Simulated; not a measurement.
**Single-point calculation, with input and output: PbTe**

System: PbTe (Pm-3m, 2 atoms in the cell).
Method: DFT, PBEsol, plane waves, PAW, spin-polarised.

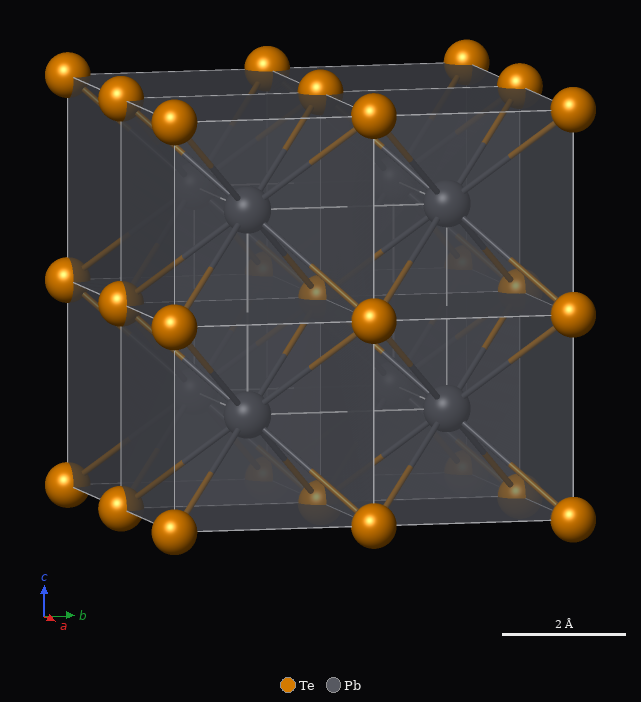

The structure (polyhedral view of the cell of the calculation, seen slightly off an axis; polyhedra are completed across the faces of the cell).

Input file
```yaml
crystal:
  lattice:
    - [3.3756595917, 0.0, 0.0]
    - [0.0, 3.3756595917, 0.0]
    - [0.0, 0.0, 3.3756595917]
  atoms:
    - { symbol: Te, position: [0.5, 0.5, 0.5] }
    - { symbol: Pb, position: [0.0, 0.0, 0.0] }
kpoints:
  mp_grid: { grid: [9, 9, 9] }
  band_path:
    path:
      - [0.0, 0.0, 0.0]
      - [0.0, 0.5, 0.0]
      - [0.5, 0.5, 0.0]
      - [0.0, 0.0, 0.0]
      - [0.5, 0.5, 0.5]
      - [0.0, 0.5, 0.0]
      - [0.5, 0.5, 0.5]
      - [0.5, 0.5, 0.0]
    npoints: 6
scf:
  occupations: { method: cold, width: 0.2 }
hamiltonian:
  xc: pbesol
  pseudopotentials: { kind: paw }
output:
  forces: true
  stress: true
  eigenvalues: true
  populations: true
  write_density: true
  write_potential: true
  elf: true
  volumetric_format: npy
magnetization:
  spin_polarized: true
```

Run as:
```bash
dft run input.yaml --threads 1 --pin off --max-ram 2048MiB --backend cpu --events-out ev --progress --plain --runs-dir out
```

Output
```
Engine: dft, x86_64-unknown-linux-gnu
Pseudopotentials: kind: paw
Pseudopotential: Te, paw, valence charge 16, recommended cutoff 420 eV (normal), Te.paw
Pseudopotential: Pb, paw, valence charge 14, recommended cutoff 420 eV (normal), Pb.paw
Functional definition: PBEsol
  exchange = pbesol_x
  correlation = pbesol_c
Crystal: 2 atoms, lattice volume = 38.466 Å³
Basis set: ecut = 420 eV, 739 PW (Γ), exchange–correlation on 48×48×48 points (8 copies of the dense FFT grid, shifted against one another)
Bands: 19, of which v1, the nominal top of the filled ones, is band 15 counted from 1 (14 counted from 0)
Symmetry: 48 space group operations
Space group: Pm-3m (ITA 221), of the structure as read, at distance tolerance 3.4e-5 Å
k-points: 35 of 729
Non-local potential: Te, projectors of the file, l = 0: 2, l = 1: 2, l = 2: 2, l = 3: 2
Non-local potential: Pb, projectors of the file, l = 0: 2, l = 1: 2, l = 2: 2, l = 3: 2
PAW form: soft (Blöchl's): semilocal exchange-correlation on the pseudo side does not see the compensation charge
PAW frozen core: Te, regenerated for the run's functional, and the local potential with it (the file was generated under x = pbe(κ = 0.804, μ = 0.2195149727645171), c = pbe(β = 0.06672455060314922))
PAW frozen core: Pb, regenerated for the run's functional, and the local potential with it (the file was generated under x = pbe(κ = 0.804, μ = 0.2195149727645171), c = pbe(β = 0.06672455060314922))
PAW one-centre angular grid: Te, 590 points (default); XC on 64 Gauss nodes
PAW one-centre angular grid: Pb, 590 points (default); XC on 64 Gauss nodes
Initial density: superposition of atomic densities (chi_scale 0.1, normalization cell, long waves kept (reshape's long-wave potential 0.00 eV rms))
Initial wavefunctions: pseudopotential atomic-orbital guess
Functional: x = pbesol(κ = 0.804, μ = 0.12345679012345678), c = pbesol(β = 0.046)
iter 1 solved again at ethr=1.80e-3 eV; its pass at ethr=3.10e-3 eV (dr2=5.40e-1 eV) is discarded
SCF iter   1: F=—  HF=-18653.710067 eV  |F-HF|=—  |Δ(HF+E_count)|=         —  Δρ=2.01e-2 (↑2.01e-2 ↓1.77e-2)  dr2=3.92e-1  dr2_m=7.87e-2  M=1.076 μB ∫|m|=1.076 μB  ethr=1.80e-3  ⟨swp⟩=1.0  Hψ=4165  notcnv=0
Mixer restart at iter 1: flushing history
SCF iter   2: F=—  HF=-18654.368884 eV  |F-HF|=—  |Δ(HF+E_count)|=         —  Δρ=1.87e-2 (↑1.69e-2 ↓1.87e-2)  dr2=5.46e-1  dr2_m=5.04e-2  M=0.212 μB ∫|m|=0.217 μB  β_m=0.30  ethr=1.31e-3  ⟨swp⟩=3.0  Hψ=2931  notcnv=0
preconditioner: auto → none  [metal: Δε(μ)=0.049 eV  Ē_g=16.276 eV  σ=0.200 eV  W_gap=0.16  n_scr=6 (ndim 8)  ℏωp=26.8 eV  f_vac=0.000  D(μ)=0.80/eV (n_scr^D=6)  sad-step TF]
SCF iter   3: F=—  HF=-18654.316676 eV  |F-HF|=—  |Δ(HF+E_count)|=   5.22e-2  S|Δr|=    0.00e0  Δρ=1.40e-2 (↑1.25e-2 ↓1.40e-2)  dr2=3.00e-1  dr2_m=2.81e-2  M=0.170 μB ∫|m|=0.174 μB  β_m=0.65  ethr=1.31e-3  ⟨swp⟩=1.5  Hψ=1667  notcnv=0
SCF iter   4: F=—  HF=-18654.268148 eV  |F-HF|=—  |Δ(HF+E_count)|=   4.85e-2  S|Δr|=    0.00e0  Δρ=2.26e-3 (↑2.26e-3 ↓1.74e-3)  dr2=2.03e-3  dr2_m=5.76e-4  M=0.020 μB ∫|m|=0.022 μB  β_m=0.75  ethr=1.00e-3  ⟨swp⟩=3.0  Hψ=2459  notcnv=0
Mixer restart at iter 4: flushing history
SCF iter   5: F=—  HF=-18654.269652 eV  |F-HF|=—  |Δ(HF+E_count)|=         —  Δρ=2.75e-4 (↑2.75e-4 ↓2.75e-4)  dr2=1.35e-4  dr2_m=0.00e0  M=0.000 μB ∫|m|=0.000 μB  β_m=0.75  ethr=6.78e-6  ⟨swp⟩=6.4  Hψ=2685  notcnv=0
SCF iter   6: F=—  HF=-18654.269682 eV  |F-HF|=—  |Δ(HF+E_count)|=   3.08e-5  S|Δr|=    0.00e0  Δρ=2.05e-4 (↑2.05e-4 ↓2.05e-4)  dr2=7.62e-5  dr2_m=0.00e0  M=0.000 μB ∫|m|=0.000 μB  β_m=0.68  ethr=4.49e-7  ⟨swp⟩=2.0  Hψ=1296  notcnv=0
SCF iter   7: F=—  HF=-18654.269662 eV  |F-HF|=—  |Δ(HF+E_count)|=   2.07e-5  S|Δr|=    0.00e0  Δρ=5.02e-5 (↑5.02e-5 ↓5.02e-5)  dr2=2.74e-6  dr2_m=0.00e0  M=0.000 μB ∫|m|=0.000 μB  β_m=0.73  ethr=2.54e-7  ⟨swp⟩=2.0  Hψ=1015  notcnv=0
SCF iter   8: F=-18654.269663 eV  HF=-18654.269663 eV  |F-HF|=5.77e-8  |Δ(HF+E_count)|=   1.08e-6  S|Δr|=    0.00e0  Δρ=9.11e-6 (↑9.11e-6 ↓9.11e-6)  dr2=9.24e-8  dr2_m=0.00e0  M=0.000 μB ∫|m|=0.000 μB  ethr=3.33e-10  ⟨swp⟩=9.4  Hψ=5326  notcnv=0
SCF 1 converged in 8 iterations: F = -18654.269663 eV  dr2 = 9.24e-8
  greatest PAW one-centre occupation: 0.999 electrons in one spin orbital (limit 2), on the Te atom at site 0 (counted from 0), in its partial waves of l = 2
this state was not tested for a lower state beside it, because cold or Methfessel-Paxton smearing, or corrected tetrahedra, fill the levels in a way that the test cannot read (fill_not_monotonic; see scf.lower_state_search)
NSCF: frozen V_eff on 43 k-points
SCF converged after 8 iterations
Magnetization: 0.0000 μB (15.0000 up, 15.0000 down)
Absolute magnetization: 0.0000 μB (∫|ρ↑−ρ↓|)
Spin contamination: 0.0000 ħ² per cell (⟨S²⟩ above its minimum at these occupations)
Per-site moments (μB) at R_I (Å): [(0.0, 1.2059053713880823), (0.0, 1.2059053713880823)]
Free energy (F): -18654.269663 eV
Harris-Foulkes:  -18654.269663 eV  (|F-HF|=5.77e-8)
Internal energy: -18654.275239 eV  (E = F + TS)
E sigma→0 (E₀):  -18654.271521 eV
Entropy (-TS):   0.005576 eV (2.788 meV/atom)
Fermi energy:    19.117153 eV
--- Per-component energies (eV) ---
  E_band       = -42.125360
  E_kinetic    = 489.471173
  E_local      = -1379.175988  (includes V_loc(G=0)·N_el)
  E_nonlocal   = 45.799294
  E_hartree    = 883.830313
  E_xc         = -351.258795
  E_vxc        = -248.562491  (∫ρ·V_xc dr)
  E_paw        = -14841.800303  (= ΣΔE_a)
  E_vpaw       = -717.331764  (= ΣTr[D̂ρ^β])
  E_aug_tail   = -0.000100  (compensation charges beyond the density's cutoff)
  E_ewald      = -3501.577765
  E_core_change = 0.436932  (= ΣΔE_core)
  E_smearing   = 0.005576  (= −TS)
  E_closure    = 0.000000  (closes the sum)
  Σ components = -18654.269663   (vs F -18654.269663, Δ=0.00e0)
--- Forces (eV/Å), atoms counted from 1 ---
  atom   1  Te     0.00000000    -0.00000000     0.00000000
  atom   2  Pb    -0.00000000     0.00000000     0.00000000
  max |Σ_I F_I| component: 9.86e-30 eV/Å
--- Stress (GPa, compression-positive) ---
       57.849333       0.000000       0.000000
        0.000000      57.849333       0.000000
        0.000000       0.000000      57.849333
  P = ⅓ Tr σ = 57.8493 GPa (578.493 kbar)
--- Band table (eV; the first three rows and the last of 70) ---
  k-point 0 ↑: bands = ["-18.3402", "-18.3402", "-18.3119", "-18.3119", "-18.3119", "1.3713", "1.3713", "1.7902", "1.7902", "1.7902", "2.2409", "14.4509", "16.0001", "16.0001", "16.0001", "22.2833", "22.2833", "28.6127", "28.6127"]
  k-point 1 ↑: bands = ["-18.3400", "-18.3359", "-18.3130", "-18.3130", "-18.3117", "1.3745", "1.4090", "1.7675", "1.7675", "1.7908", "2.4174", "13.0778", "16.2186", "16.2186", "16.7591", "22.3478", "23.2532", "27.4782", "27.6516"]
  k-point 2 ↑: bands = ["-18.3395", "-18.3249", "-18.3158", "-18.3158", "-18.3113", "1.3827", "1.4979", "1.7107", "1.7107", "1.7922", "2.9509", "10.9659", "16.8521", "16.8521", "17.5767", "22.5337", "24.7054", "25.6552", "25.6552"]
  k-point 34 ↓: bands = ["-18.3317", "-18.3314", "-18.3314", "-18.2847", "-18.2847", "1.3576", "1.3768", "1.3768", "1.9828", "1.9828", "8.5520", "11.8961", "14.1806", "14.4001", "14.4001", "16.5525", "16.5525", "17.6394", "35.9071"]
--- Löwdin populations: 2 sites ---
  site symbol       q [e]    m [muB]
     0     Te     15.7464     0.0000
     1     Pb     14.0720     0.0000
  spilling = 0.006055 (of n_electrons = 30.000000)
```

File populations.tsv
```
# site	symbol	l	j	q_up	q_dn
# orbitals = lowdin
# n_electrons = 30.000000
# spilling = 0.006055
0	Te	0_5S	-	0.871707	0.871707
0	Te	1_5P	-	2.003567	2.003567
0	Te	2_4D	-	4.997909	4.997909
1	Pb	0_6S	-	0.894264	0.894264
1	Pb	1_6P	-	1.150760	1.150760
1	Pb	2_5D	-	4.990961	4.990961
```

File rho_z.tsv
```
# z_ang	rho[e/angstrom^3]	rho_spin[e/angstrom^3]
# format = dft-planar-average/11
# lattice	3.375659592	0.000000000	0.000000000
# lattice	0.000000000	3.375659592	0.000000000
# lattice	0.000000000	0.000000000	3.375659592
# sites	2
# site	52	1.687829796	1.687829796	1.687829796
# site	82	0.000000000	0.000000000	0.000000000
0.000000	1.048093e0	0.000000e0
0.140652	9.984078e-1	0.000000e0
0.281305	8.707862e-1	0.000000e0
0.421957	7.132075e-1	0.000000e0
0.562610	5.703826e-1	0.000000e0
0.703262	4.704473e-1	0.000000e0
0.843915	4.230672e-1	0.000000e0
0.984567	4.419494e-1	0.000000e0
1.125220	5.580929e-1	0.000000e0
1.265872	7.785644e-1	0.000000e0
1.406525	1.050585e0	0.000000e0
1.547177	1.276892e0	0.000000e0
1.687830	1.365017e0	0.000000e0
1.828482	1.276892e0	0.000000e0
1.969135	1.050585e0	0.000000e0
2.109787	7.785644e-1	0.000000e0
2.250440	5.580929e-1	0.000000e0
2.391092	4.419494e-1	0.000000e0
2.531745	4.230672e-1	0.000000e0
2.672397	4.704473e-1	0.000000e0
2.813050	5.703826e-1	0.000000e0
2.953702	7.132075e-1	0.000000e0
3.094355	8.707862e-1	0.000000e0
3.235007	9.984078e-1	0.000000e0
```

Key numbers

| quantity | value |
| --- | --- |
| outcome | converged |
| space group (tolerance 0.01 Å) | Pm-3m (221) |
| electrons treated | 30 |
| free energy | −18654.2697 eV |
| Fermi energy | 19.117 eV |
| net moment of the cell | 0.00 μB |
| integrated absolute moment | 0.00 μB |
| pressure | 57.85 GPa |
| largest force (length of the vector) | under 0.001 eV/Å |
| hardware | 1 thread of Intel Xeon (Sapphire Rapids), 32 GiB of memory available, shared host |
| wall time | 2.9 s |
| peak memory | 0.38 GiB |

Remarks

Settings chosen away from the usual ones: magnetization = {"spin_polarized": true}, scf.occupations.method = "cold", scf.occupations.width = 0.2. These settings are looser than, or depart from, a standard set-up, so the numbers are not reference values for this system. The program warns: spin is on but no starting moments are given; the state was not tested for a lower one. Spin–orbit coupling is left out, which matters for Pb.
